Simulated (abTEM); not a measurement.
# Atom columns of AlIr along [001]: a STEM simulation

AlIr in the cubic space group Pm3̄m, a = 3.022 Å. Multislice simulation (abTEM) with 200 keV electrons focused to a probe of 18 mrad half-angle, through 30 Å of crystal along [001], averaged over 2 snapshots of vibrating atoms. The potential is that of free atoms plus the change by bonding from a PBE density from GPAW (a 450 eV cutoff and 8 × 8 × 8 k-points). The annular bright-field detector collects from 9 to 18 mrad.

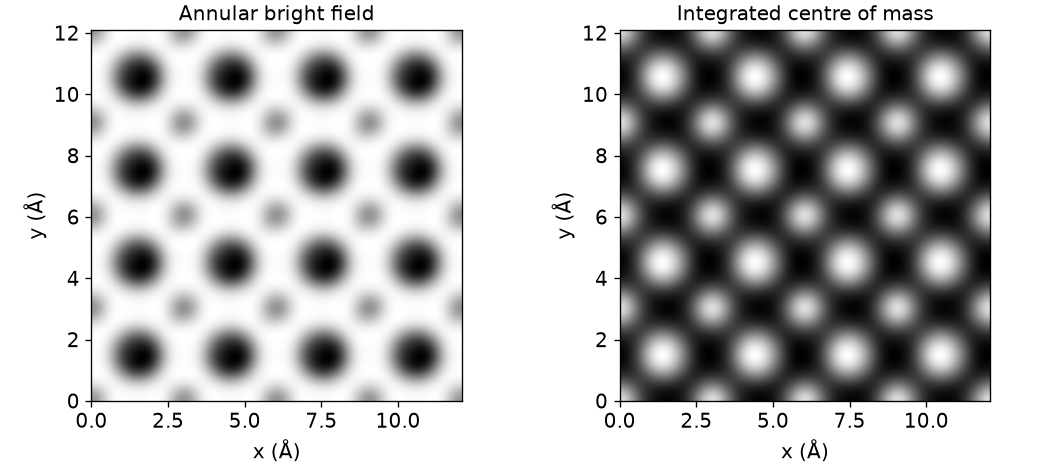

In the annular bright field atoms are dark: the Ir column lies about 43 % under the open gap and Al about 19 %. The integrated centre-of-mass signal is built from the deflection of the beam and is bright on the atoms; here the Ir column is the brightest and Al the faintest of the columns.

Whether AlIr takes this structure at room conditions isn't tested here.

Measured cost: 9.9 s on 1 thread of Intel Xeon at 2.80GHz (Skylake/Cascade Lake), shared host (abTEM, STEM image, AlIr).
